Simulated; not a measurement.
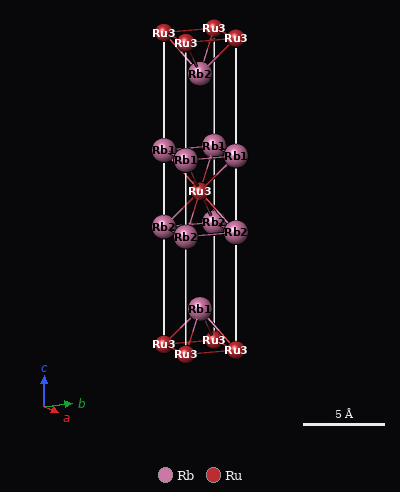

Fig. 1: The input geometry (ball-and-stick view of the cell 2 times as large as that of the calculation, set on its symmetry axes, seen slightly off an axis; atoms are numbered from 1 in the order of the input).

Geometry relaxation of Rb$_{2}$Ru

- system: Rb$_{2}$Ru (I4/mmm, 3 atoms in the cell)
- method: DFT PBE, scalar-relativistic, plane waves, PAW, no spin polarisation

The structure was built on a prototype by a generator; it need not be a known phase. It belongs to a series of runs on one base structure; here: anti-CaC2 type (I4/mmm, No. 139). Figures and captions count atoms from 1; the log counts them from 0 in places.

### The input
```yaml
crystal:
  lattice:
    - [0.0, -3.389388182, 0.0]
    - [3.389388182, 0.0, 0.0]
    - [-1.694694091, 1.694694091, 9.8570351037]
  atoms:
    - { symbol: Rb, position: [0.6227045001, 0.6227045001, 0.2454090002] }
    - { symbol: Rb, position: [0.3772954999, 0.3772954999, 0.7545909998] }
    - { symbol: Ru, position: [1.0, 1.0, 1.0] }
basis:
  ecutwfc: 420
kpoints:
  mp_grid: { grid: [6, 6, 6] }
hamiltonian:
  xc: pbe
scf:
  occupations: { method: gaussian, width: 0.1 }
  lower_state_search: "off"
output:
  forces: true
  stress: true
  eigenvalues: true
relax:
  adjacent_minimum: "off"
  f_tol: 0.04
  max_steps: 70
  cell: { stress_tol: 0.4 }
```

Run on 1 thread of Intel Xeon @ 2.50GHz (Skylake/Cascade Lake), 192 GiB of memory available, shared host.

Command:
```bash
dft run input.yaml --threads 1 --pin off --max-ram 2560MiB --backend cpu --events-out ev --progress --plain --runs-dir out
```

### The program's output
```
Engine: dft, x86_64-unknown-linux-gnu
Pseudopotentials: kind: paw
Pseudopotential: Rb, paw, valence charge 9, recommended cutoff 420 eV (normal), Rb.paw
Pseudopotential: Ru, paw, valence charge 16, recommended cutoff 420 eV (normal), Ru.paw
Functional definition: PBE
  parameter kappa = 0.804
  parameter beta = 0.06672455060314922
  exchange = pbe_x(kappa = kappa, mu = beta*pi^2/3)
  correlation = pbe_c(beta = beta)
Crystal: 3 atoms, lattice volume = 113.237 Å³
Basis set: ecut = 420 eV, 2217 PW (Γ), exchange–correlation on 48×48×144 points (8 copies of the dense FFT grid, shifted against one another)
Bands: 21, of which v1, the nominal top of the filled ones, is band 17 counted from 1 (16 counted from 0)
Symmetry: 16 space group operations
Space group: I4/mmm (ITA 139), of the structure as read, at distance tolerance 4.8e-5 Å
k-points: 30 of 216
Non-local potential: Rb, projectors of the file, l = 0: 3, l = 1: 2, l = 2: 2
Non-local potential: Ru, projectors of the file, l = 0: 3, l = 1: 2, l = 2: 2, l = 3: 1
PAW form: soft (Blöchl's): semilocal exchange-correlation on the pseudo side does not see the compensation charge
PAW one-centre angular grid: Rb, 110 points (default); XC on 64 Gauss nodes
PAW one-centre angular grid: Ru, 590 points (default); XC on 64 Gauss nodes
Initial density: superposition of atomic densities (neutral atoms: chi_scale 0, normalization atom), corrected by the library's trained network
Initial wavefunctions: pseudopotential atomic-orbital guess
Functional: x = pbe(κ = 0.804, μ = 0.2195149727645171), c = pbe(β = 0.06672455060314922)
SCF iter   1: F=—  HF=-12409.117984 eV  |F-HF|=—  |Δ(HF+E_count)|=         —  Δρ=7.44e-3  dr2=3.32e-1  ethr=1.77e-3  ⟨swp⟩=6.0  Hψ=3076  notcnv=0
preconditioner: auto → LDOS  [metal: Δε(μ)=0.025 eV  Ē_g=8.619 eV  σ=0.100 eV  W_gap=0.14  n_scr=22 (ndim 8)  ℏωp=16.4 eV  f_vac=0.122  D(μ)=8.98/eV (n_scr^D=98)  β→1.0]
SCF iter   2: F=—  HF=-12409.105768 eV  |F-HF|=—  |Δ(HF+E_count)|=   1.22e-2  Δρ=4.39e-3  dr2=1.25e-2  ethr=9.76e-4  ⟨swp⟩=1.0  Hψ=873  notcnv=0
SCF iter   3: F=—  HF=-12409.105158 eV  |F-HF|=—  |Δ(HF+E_count)|=   6.10e-4  Δρ=4.30e-3  dr2=1.34e-2  ethr=3.67e-5  ⟨swp⟩=3.1  Hψ=1082  notcnv=0
SCF iter   4: F=—  HF=-12409.103581 eV  |F-HF|=—  |Δ(HF+E_count)|=   1.58e-3  Δρ=1.42e-3  dr2=2.36e-3  ethr=3.67e-5  ⟨swp⟩=1.5  Hψ=756  notcnv=0
SCF iter   5: F=—  HF=-12409.103351 eV  |F-HF|=—  |Δ(HF+E_count)|=   2.30e-4  Δρ=1.59e-4  dr2=6.54e-5  ethr=6.94e-6  ⟨swp⟩=1.2  Hψ=694  notcnv=0
SCF iter   6: F=—  HF=-12409.103377 eV  |F-HF|=—  |Δ(HF+E_count)|=   2.59e-5  Δρ=3.72e-5  dr2=9.13e-7  ethr=1.92e-7  ⟨swp⟩=2.1  Hψ=965  notcnv=0
SCF iter   7: F=—  HF=-12409.103378 eV  |F-HF|=—  |Δ(HF+E_count)|=   1.05e-6  Δρ=1.22e-5  dr2=1.88e-7  ethr=2.94e-10  ⟨swp⟩=7.2  Hψ=3293  notcnv=0
SCF iter   8: F=-12409.103378 eV  HF=-12409.103378 eV  |F-HF|=7.64e-9  |Δ(HF+E_count)|=   5.57e-8  Δρ=2.56e-6  dr2=4.87e-9  ethr=2.94e-10  ⟨swp⟩=5.2  Hψ=2316  notcnv=0
SCF 1 converged in 8 iterations: F = -12409.103378 eV  dr2 = 4.87e-9
  greatest PAW one-centre occupation: 0.999 electrons in one spin orbital (limit 2), on the Ru atom at site 2 (counted from 0), in its partial waves of l = 0
relax step   1: F+E_penalty+E_count = -12409.10337793 eV  Δ(F+E_penalty+E_count) = +0.000e0 eV  max|allowed force component| = 5.265e-3 eV/Å  Δτ_max = 0.0000 Å  P = -0.004 GPa  Ω = 113.237 Å³  (8 SCF iters, dr2 threshold 1.00e-7 eV, accepted)
Initial density: handed on by an earlier stage of this run
Initial wavefunctions: pseudopotential atomic-orbital guess (no wavefunctions were taken with the density)
iter 1 solved again at ethr=1.99e-6 eV; its pass at ethr=3.10e-3 eV (dr2=6.77e-4 eV) is discarded
SCF iter   1: F=—  HF=-12409.103365 eV  |F-HF|=—  |Δ(HF+E_count)|=         —  Δρ=3.59e-6  dr2=1.12e-8  ethr=1.99e-6  ⟨swp⟩=3.2  Hψ=4673  notcnv=0
eigensolver tolerance schedule: the retry pair's looser diagonalisation over-reported the residual by 60635.11 of it (diagonalisation noise at an unbounded share of the residual, at the tolerance the schedule requests for it); recorded, not acted on — ethr = c·dr2/N_el stays at c = 1.0e-1
preconditioner: auto → LDOS  [metal: Δε(μ)=0.012 eV  Ē_g=8.594 eV  σ=0.100 eV  W_gap=0.07  n_scr=22 (ndim 8)  ℏωp=16.4 eV  f_vac=0.141  D(μ)=8.06/eV (n_scr^D=78)  β→1.0]
SCF iter   2: F=—  HF=-12409.103378 eV  |F-HF|=—  |Δ(HF+E_count)|=   1.32e-5  Δρ=4.20e-6  dr2=2.82e-8  ethr=3.28e-11  ⟨swp⟩=3.8  Hψ=1927  notcnv=0
SCF iter   3: F=-12409.103378 eV  HF=-12409.103378 eV  |F-HF|=2.02e-10  |Δ(HF+E_count)|=   6.38e-9  Δρ=1.51e-6  dr2=1.57e-9  ethr=5.65e-12  ⟨swp⟩=4.9  Hψ=3067  notcnv=0
SCF 2 converged in 3 iterations: F = -12409.103378 eV  dr2 = 1.57e-9
relax step   2: F+E_penalty+E_count = -12409.10337794 eV  Δ(F+E_penalty+E_count) = -1.031e-9 eV  max|allowed force component| = 5.264e-3 eV/Å  Δτ_max = 0.0000 Å  P = -0.004 GPa  Ω = 113.237 Å³  stress off target by 1.03e-2 GPa  SCF on the basis re-selected at this cell (its energy is not comparable with the rows above)  (3 SCF iters)
```

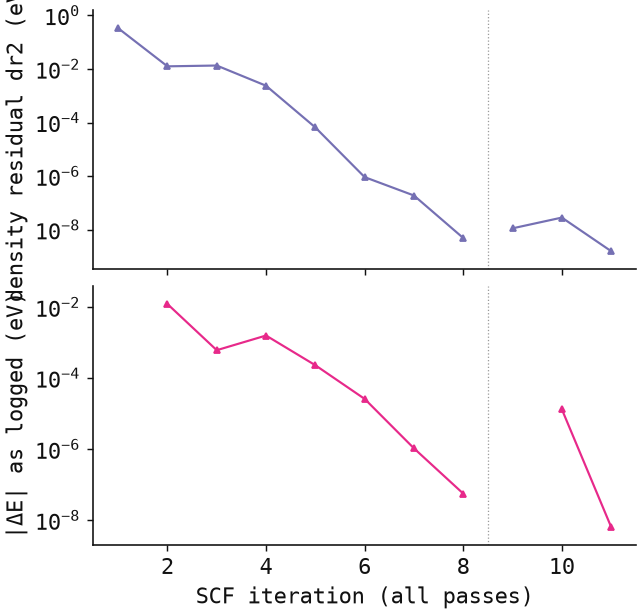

Fig. 2: Convergence of the self-consistent field: density residual dr2 and size of the energy change against the SCF iteration. The dotted lines part the SCF passes of the relaxation: geometry steps, rejected trials and re-solves on a re-selected basis. The passes take 8 and 3 iterations.

```
basis re-selected at this cell: Δ(F+E_penalty+E_count) = -1.031e-9 eV, ΔP = -0.000 GPa vs the last step (what re-selecting the basis moved, of the pressure what is left beyond the Pulay correction that the steps carried, after the strain that the cell walked since its last selection, with what the two solves' SCF thresholds leave and, on support functions, any second-order correction that the steps lacked; it is no measure of the basis error at this ecutwfc). This SCF's stress stands 1.03e-2 GPa from its target on what of the cell is left free (relax.cell.stress_tol is 4.00e-1 GPa) and its largest allowed force component is 5.26e-3 eV/Å (relax.f_tol is 4.00e-2 eV/Å): within both
SCF converged after 3 iterations
Free energy (F): -12409.103378 eV
Harris-Foulkes:  -12409.103378 eV  (|F-HF|=2.02e-10)
Internal energy: -12409.063079 eV  (E = F + TS)
E sigma→0 (E₀):  -12409.083228 eV
Entropy (-TS):   -0.040299 eV (-13.433 meV/atom)
Fermi energy:    6.748885 eV
--- Per-component energies (eV) ---
  E_band       = -430.159774
  E_kinetic    = 901.018296
  E_local      = -5006.224099  (includes V_loc(G=0)·N_el)
  E_nonlocal   = 695.565005
  E_hartree    = 1893.658103
  E_xc         = -448.742013
  E_vxc        = -508.956914  (∫ρ·V_xc dr)
  E_paw        = -8698.915255  (= ΣΔE_a)
  E_vpaw       = -298.877434  (= ΣTr[D̂ρ^β])
  E_aug_tail   = -0.000176  (compensation charges beyond the density's cutoff)
  E_ewald      = -1745.422939
  E_smearing   = -0.040299  (= −TS)
  E_closure    = 0.000000  (closes the sum)
  Σ components = -12409.103378   (vs F -12409.103378, Δ=0.00e0)
--- Forces (eV/Å), atoms counted from 1 ---
  atom   1  Rb     0.00000000     0.00000000    -0.00526416
  atom   2  Rb     0.00000000     0.00000000     0.00526416
  atom   3  Ru     0.00000000     0.00000000     0.00000000
  max |Σ_I F_I| component: 2.52e-29 eV/Å
--- Stress (GPa, compression-positive) ---
       -0.010314       0.000000       0.000000
        0.000000      -0.010314       0.000000
        0.000000       0.000000       0.010046
  P = ⅓ Tr σ = -0.0035 GPa (-0.035 kbar)
--- Band table (eV; the first three rows and the last of 30) ---
  k-point 0: bands = ["-64.5800", "-34.6671", "-34.6671", "-34.4337", "-21.5498", "-21.5463", "-5.7222", "-5.6006", "-4.9951", "-4.9951", "-4.9913", "-4.9913", "3.7640", "5.2110", "5.2878", "6.3415", "6.5414", "6.7876", "6.7876", "7.1457", "9.6737"]
  k-point 1: bands = ["-64.5800", "-34.6671", "-34.6671", "-34.4337", "-21.5497", "-21.5464", "-5.7157", "-5.6075", "-4.9949", "-4.9949", "-4.9916", "-4.9916", "3.8030", "5.2110", "5.2816", "5.9258", "6.7877", "6.7877", "7.0198", "7.1457", "9.4983"]
  k-point 2: bands = ["-64.5800", "-34.6671", "-34.6671", "-34.4337", "-21.5493", "-21.5468", "-5.6993", "-5.6247", "-4.9944", "-4.9944", "-4.9921", "-4.9921", "3.8927", "5.2110", "5.2525", "5.5710", "6.7879", "6.7879", "7.1457", "7.5725", "9.1062"]
  k-point 29: bands = ["-64.5752", "-34.7084", "-34.7083", "-34.4254", "-21.2302", "-21.2291", "-6.2041", "-6.2025", "-6.1977", "-6.1962", "-5.2313", "-5.1858", "5.2254", "5.7116", "5.8023", "5.8069", "7.4213", "7.7038", "8.6681", "9.0434", "9.1581"]
--- Relaxed structure (1 steps of the walk, 1 accepted, 1 SCFs on fresh bases) ---
  F+E_penalty+E_count = -12409.10337794 eV   max|allowed force component| = 5.264e-3 eV/Å   (the final SCF, on the basis selected at the relaxed cell)
  cell:  # Å, volume = 113.2371 Å³
    - [0.0, -3.389388182, 0.0]
    - [3.389388182, 0.0, 0.0]
    - [-1.694694091, 1.694694091, 9.8570351037]
  atoms:
    - { symbol: Rb, position: [0.6227045001, 0.6227045001, 0.2454090002] }
    - { symbol: Rb, position: [0.3772954999, 0.3772954999, 0.7545909998] }
    - { symbol: Ru, position: [1.0, 1.0, 1.0] }
```

### Trajectory as extended XYZ (Å, eV, eV/Å), 2 frames, from step=1 to step=2
```
3
Lattice="0.0000 -3.3894 0.0000 3.3894 0.0000 0.0000 -1.6947 1.6947 9.8570" Properties=species:S:1:pos:R:3:forces:R:3 step=1 energy=-12409.10338 pressure_GPa=-0.00
Rb    1.6947   -1.6947    2.4190    0.0000   0.0000  -0.0053
Rb    0.0000    0.0000    7.4380    0.0000   0.0000   0.0053
Ru    1.6947   -1.6947    9.8570    0.0000   0.0000   0.0000
3
Lattice="0.0000 -3.3894 0.0000 3.3894 0.0000 0.0000 -1.6947 1.6947 9.8570" Properties=species:S:1:pos:R:3:forces:R:3 step=2 energy=-12409.10338 pressure_GPa=-0.00
Rb    1.6947   -1.6947    2.4190    0.0000   0.0000  -0.0053
Rb    0.0000    0.0000    7.4380    0.0000   0.0000   0.0053
Ru    1.6947   -1.6947    9.8570    0.0000   0.0000   0.0000
```

### Results in brief

```json
{"quantity": "outcome", "value": "converged"}
{"quantity": "space group (tolerance 0.01 Å)", "value": "I4/mmm (139)"}
{"quantity": "electrons treated", "value": "34"}
{"quantity": "free energy", "value": "−12409.1034 eV"}
{"quantity": "Fermi energy", "value": "6.749 eV"}
{"quantity": "gap on the k-point mesh", "value": "none (metallic)"}
{"quantity": "pressure", "value": "0.00 GPa"}
{"quantity": "final volume", "value": "113.24 Å³"}
{"quantity": "largest force (length of the vector) at the end", "value": "0.005 eV/Å"}
{"quantity": "final cell", "value": "a = 3.389 Å, b = 3.389 Å, c = 10.144 Å, α = 99.62°, β = 99.62°, γ = 90.00°"}
{"quantity": "wall time", "value": "11 s"}
{"quantity": "peak memory", "value": "0.42 GiB"}
```
